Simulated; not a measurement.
# BClFHO: what the fields show

Input file:

```
crystal:
  periodic: [false, false, false]
  atoms:
    - { symbol: O, position_ang: [0.0925, 1.0131, 0.4969] }
    - { symbol: B, position_ang: [-0.0954, -0.3475, 0.1027] }
    - { symbol: F, position_ang: [0.8056, -1.3236, 0.5995] }
    - { symbol: Cl, position_ang: [-1.3886, -0.8576, -1.0151] }
    - { symbol: H, position_ang: [-0.79999, 0.58358, 0.02829] }
basis:
  gaussian: { orbitals: def2-SVP }
hamiltonian:
  xc: pbe
  dispersion: d4
relax:
  f_tol: 0.02
  max_steps: 50
output:
  orbitals: {}
```

Run with:

```sh
dft run input.yaml --threads 1 --pin off --max-ram 2048MiB --backend cpu --events-out ev --progress --plain --runs-dir out
```

The fields are those of the relaxed geometry.

Theory: RKS PBE-D4/def2-SVP.

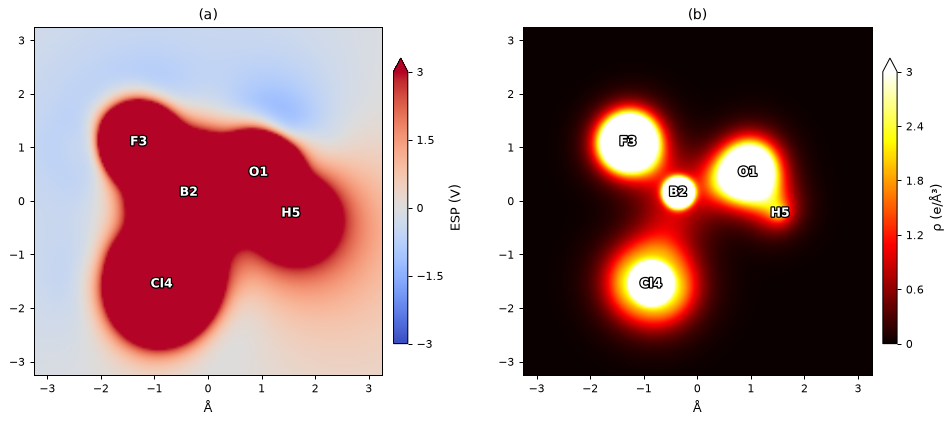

Figure 1. (a) electrostatic potential; (b) electron density on the molecular plane.

> What does the map show?

- Atoms in the plane: O, B, F, Cl and H.
- B–F (1.33 Å): ρ at the midpoint is about 2.1 e/Å³.
- B–O (1.35 Å): ρ at the midpoint is about 2.2 e/Å³.
- B–Cl (1.78 Å): the density is about 1.3 e/Å³ at the midpoint.
- O–H (0.97 Å): ρ is about 3.6 e/Å³ halfway.
- In this plane, outside the dense part of the molecule, the potential is most negative (−1.2 V) near O1.

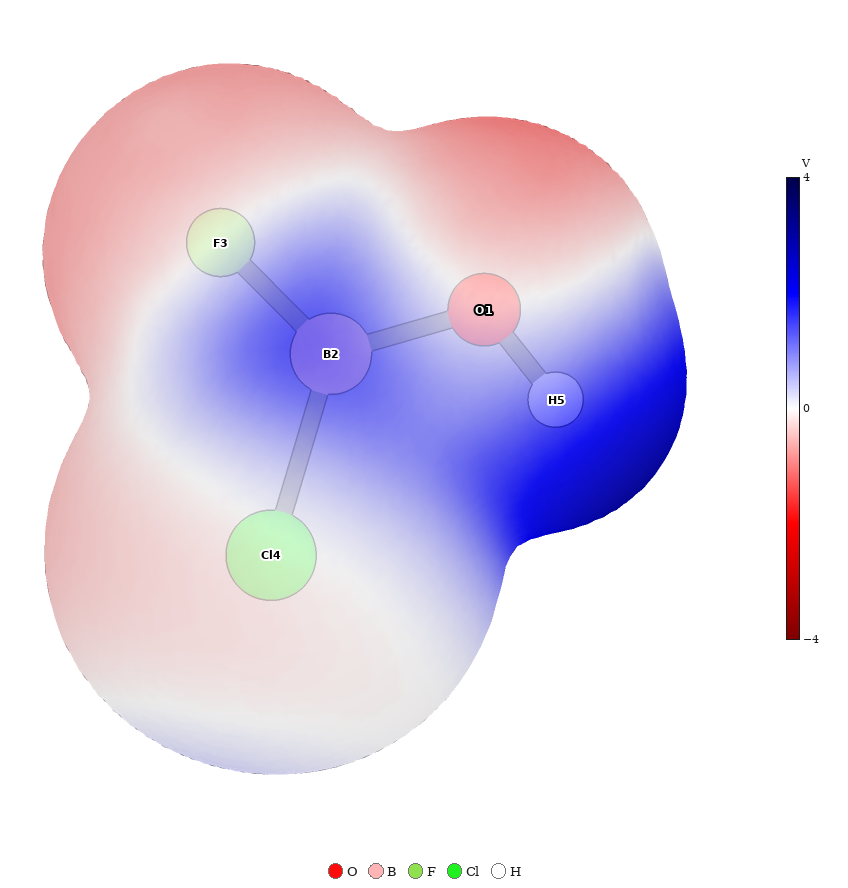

Figure 2. The molecular electrostatic potential painted on the density surface at 0.002 e/bohr³, seen across its widest extent; red is negative and blue positive.

> Which sites attract a positive test charge, and which a negative one?

A positive charge is drawn to the negative regions and a negative charge to the positive ones. The most negative region (about −1.0 V) lies over O1, the most positive (about +3.0 V) over H5. Cl4 shows a σ-hole: about +0.3 V at the tip opposite its bond, against about −0.1 V on its flanks.

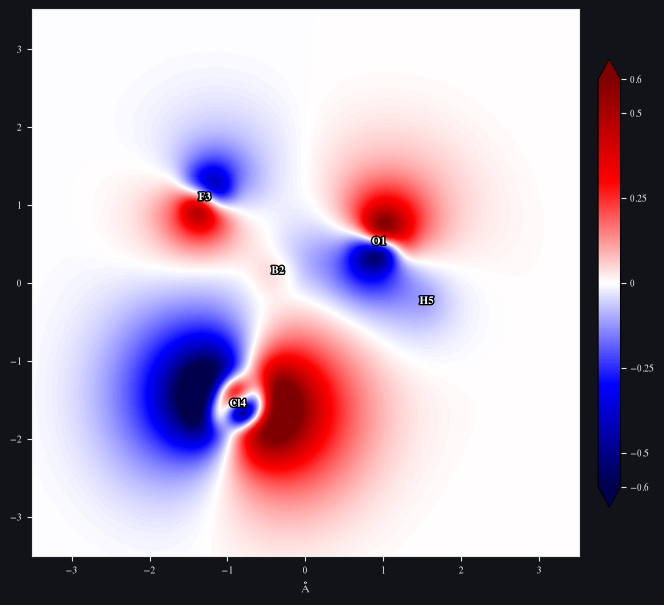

Figure 3. The HOMO on the molecular plane (values in Å⁻³ᐟ²; the overall sign is arbitrary).

> What is the character of this orbital?

It lies mainly on Cl4 (about 80 %) and O1 (about 10 %); it is symmetric in the molecular plane (an in-plane orbital: σ, lone-pair or in-plane π type); largely a lone pair of Cl4. Its energy is −7.76 eV.

The PBE-D4/def2-SVP relaxation behind this (5 atoms in its input) needed 17 s (wall time) on one thread of Arm Neoverse V1, with a peak memory of 0.15 GiB. The host was shared, so the time is rough. The program was a development build.
